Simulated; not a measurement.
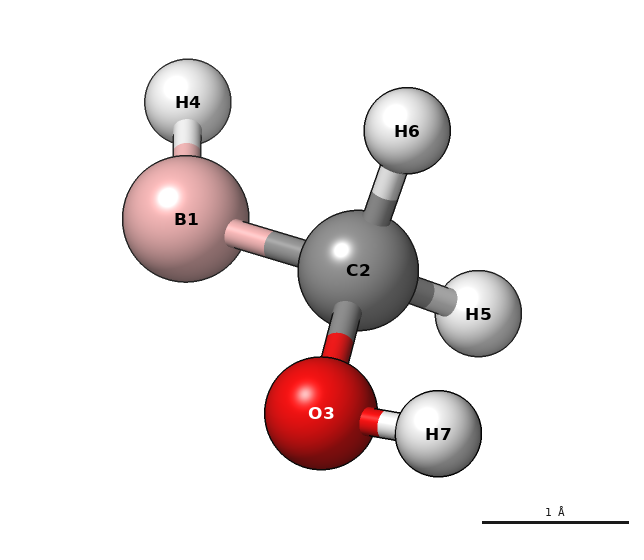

The atoms are numbered. The species is neutral and a spin doublet. The geometry was computed by an optimisation with PBE0-D4/def2-TZVP. No frequency run is at hand to confirm it as a minimum.

Estimate the angles C2–B1–H4, B1–C2–O3, B1–C2–H5, O3–C2–H5, H5–C2–H6, C2–O3–H7.

```json
{"angle": "C2–B1–H4", "degrees": "125.8"}
{"angle": "B1–C2–O3", "degrees": "115.7"}
{"angle": "B1–C2–H5", "degrees": "105.7"}
{"angle": "O3–C2–H5", "degrees": "112.1"}
{"angle": "H5–C2–H6", "degrees": "104.5"}
{"angle": "C2–O3–H7", "degrees": "108.4"}
```

Cost: the PBE0-D4/def2-TZVP run behind this (7 atoms in its input) took 17 s (wall time) on 2 threads of Arm Neoverse V1. The host was shared, so the time is rough. The program was a development build.
